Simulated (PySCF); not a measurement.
# CH2ClGeN: one change and its effect

System: CH2ClGeN.
Method of run A: TDDFT PBE0/def2-SVP, vertical, gas phase, core orbitals frozen in the response (PySCF 2.14.0).

The geometry comes from this level: PBE0-D3(BJ)/def2-SVP. Text and figures count atoms from 1; the logs count them from 0 in places.

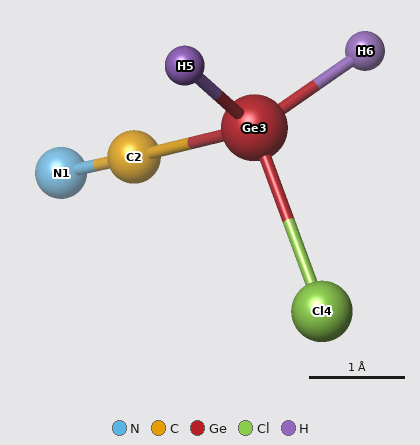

The structure (ball-and-stick view, seen at a tilt; atoms are numbered from 1 in the order of the input). Sticks mark near contacts.

**Input, run A**
```
{"job": {"kind": "uv", "xc": "PBE0", "basis": "def2-SVP"}, "charge": 0, "multiplicity": 1}
N      2.503396     0.231124    -0.059854
C      1.354767     0.077333    -0.035318
Ge    -0.545432    -0.207142     0.010245
Cl    -1.449561     1.738894    -0.053184
H     -0.897087    -0.881792     1.334687
H     -0.942410    -0.988293    -1.240860
```

The first line tells a small driver script what to run in PySCF; the rest is the geometry in Å.

Launched with:
```bash
OMP_NUM_THREADS=1 python <driver script> task.json out
```

Hardware: 1 CPU thread, shared host.

**Output (run A)**
```
coarse grid: 28976 points
cycle   1  E = -2630.2053410352  dE = -3.078e-01  |g| = 5.839e-01  |ddm| = 2.752e+00
cycle   2  E = -2630.0160173167  dE =  1.893e-01  |g| = 1.088e+00  |ddm| = 1.345e+00
cycle   3  E = -2630.2668588354  dE = -2.508e-01  |g| = 2.343e-01  |ddm| = 8.846e-01
cycle   4  E = -2630.2778783724  dE = -1.102e-02  |g| = 2.755e-02  |ddm| = 1.741e-01
cycle   5  E = -2630.2780337835  dE = -1.554e-04  |g| = 5.264e-03  |ddm| = 2.510e-02
cycle   6  E = -2630.2780419659  dE = -8.182e-06  |g| = 9.962e-04  |ddm| = 7.307e-03
final grid: 57728 points
cycle   7  E = -2630.2780306816  dE =  8.576e-08  |g| = 1.187e-03  |ddm| = 2.522e-03
cycle   8  E = -2630.2780300702  dE =  6.113e-07  |g| = 2.057e-03  |ddm| = 2.966e-03
cycle   9  E = -2630.2780309791  dE = -9.088e-07  |g| = 5.130e-04  |ddm| = 1.650e-03
cycle  10  E = -2630.2780310431  dE = -6.399e-08  |g| = 3.651e-05  |ddm| = 4.519e-04
cycle  11  E = -2630.2780310432  dE = -1.633e-10  |g| = 4.853e-06  |ddm| = 2.607e-05
converged SCF energy = -2630.2780310432

Static polarisability (au): isotropic 45.962, principal 36.290 44.629 56.967

Singlet excitations
state   eV       nm        f      main configurations
  1   6.5332    189.8   0.00248   H->L 0.94
  2   6.6830    185.5   0.01142   H-1->L 0.97
  3   6.9237    179.1   0.00256   H-2->L 0.83
  4   7.3307    169.1   0.01508   H-3->L 0.63, H-2->L+1 0.28
  5   7.4832    165.7   0.00059   H-3->L+1 0.62, H-1->L+1 0.27
  6   7.7859    159.2   0.00171   H-4->L 0.87
  7   7.8684    157.6   0.00029   H-1->L+1 0.64, H-3->L+1 0.26
  8   7.9119    156.7   0.02254   H->L+1 0.87
  9   8.4041    147.5   0.03124   H->L+2 0.92
 10   8.4288    147.1   0.00886   H-1->L+2 0.86

Triplet excitations (Tamm-Dancoff, eV): 5.7011 6.0905 6.1823 6.2827
```

For run B the input was changed thus:
```diff
-"basis": "def2-SVP"
+"basis": "6-31G*"
```

How does run B compare with run A?

The total energy of run B is 106.2 kcal/mol lower, which measures the change of settings and not a stability. The LUMO goes from −1.28 to −1.39 eV. The dipole moment goes from 3.37 to 3.46 D. The lowest excitation goes from 6.53 to 6.48 eV. The strongest computed line goes from 8.40 to 8.58 eV (the strongest in each run, whichever transition that is). The number of SCF iterations is the same. The basis functions go from 88 to 82.

**Output (run B)**
```
coarse grid: 28976 points
cycle   1  E = -2630.3750930410  dE = -2.601e-01  |g| = 5.818e-01  |ddm| = 2.712e+00
cycle   2  E = -2630.1958590974  dE =  1.792e-01  |g| = 1.073e+00  |ddm| = 1.400e+00
cycle   3  E = -2630.4356063658  dE = -2.397e-01  |g| = 2.384e-01  |ddm| = 8.913e-01
cycle   4  E = -2630.4470795547  dE = -1.147e-02  |g| = 2.828e-02  |ddm| = 1.767e-01
cycle   5  E = -2630.4472432618  dE = -1.637e-04  |g| = 5.121e-03  |ddm| = 2.413e-02
cycle   6  E = -2630.4472511080  dE = -7.846e-06  |g| = 9.733e-04  |ddm| = 6.897e-03
final grid: 57728 points
cycle   7  E = -2630.4472393154  dE =  1.204e-07  |g| = 1.246e-03  |ddm| = 2.371e-03
cycle   8  E = -2630.4472384162  dE =  8.991e-07  |g| = 2.379e-03  |ddm| = 2.924e-03
cycle   9  E = -2630.4472396419  dE = -1.226e-06  |g| = 4.852e-04  |ddm| = 1.752e-03
cycle  10  E = -2630.4472396995  dE = -5.763e-08  |g| = 3.087e-05  |ddm| = 4.341e-04
cycle  11  E = -2630.4472396997  dE = -1.723e-10  |g| = 4.916e-06  |ddm| = 2.806e-05
converged SCF energy = -2630.4472396997

Static polarisability (au): isotropic 45.420, principal 34.250 44.004 58.006

Singlet excitations
state   eV       nm        f      main configurations
  1   6.4783    191.4   0.00471   H->L 0.94
  2   6.6222    187.2   0.01664   H-1->L 0.97
  3   6.8174    181.9   0.00369   H-2->L 0.84
  4   7.2391    171.3   0.02088   H-3->L 0.69, H-2->L+1 0.23
  5   7.5059    165.2   0.00044   H-3->L+1 0.71, H-1->L+1 0.20
  6   7.7276    160.4   0.00044   H-4->L 0.93
  7   8.0320    154.4   0.00035   H-1->L+1 0.66, H-3->L+1 0.20, H-4->L+1 0.10
  8   8.1301    152.5   0.02179   H->L+1 0.91
  9   8.5374    145.2   0.00715   H->L+2 0.78, H->L+3 0.17
 10   8.5832    144.4   0.03230   H-1->L+2 0.62

Triplet excitations (Tamm-Dancoff, eV): 5.6510 6.0377 6.1342 6.2208
```

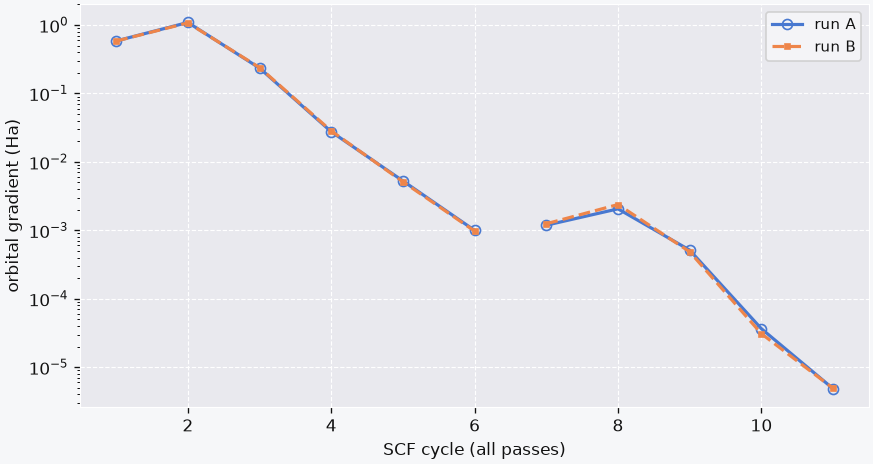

Convergence of the two runs: orbital gradient against the SCF cycle. A break in a curve parts two SCF passes (coarse and final grid). Run A takes 11 cycles in all, and run B takes 11.

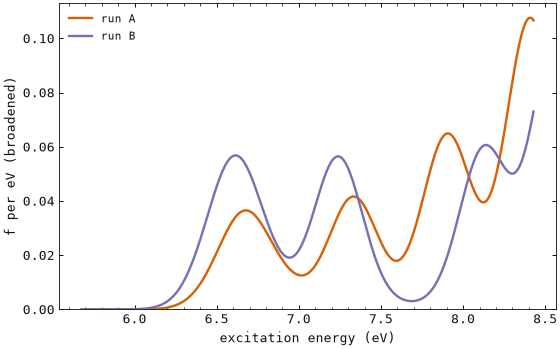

Absorption of the two runs from their computed states, each broadened by a Gaussian of 0.35 eV full width; the range ends where the shorter list of states ends.

**The two runs side by side**

| quantity | run A | run B |
| --- | --- | --- |
| outcome | converged | converged |
| total energy (hartree) | −2630.278031 | −2630.447240 |
| HOMO (eV) | −9.31 | −9.36 |
| LUMO (eV) | −1.28 | −1.39 |
| dipole moment (D) | 3.37 | 3.46 |
| lowest excitation (eV) | 6.53 | 6.48 |
| SCF iterations | 11 | 11 |
| strongest computed line (eV) | 8.40 | 8.58 |
| basis functions | 88 | 82 |
| wall time (shared host) | 5.3 s | 5 s |

For both runs: Spin–orbit coupling is left out, which matters for the heavy atoms.

Hardware for the timed runs behind this: one thread of Arm Neoverse V2. The machines were shared with other jobs.
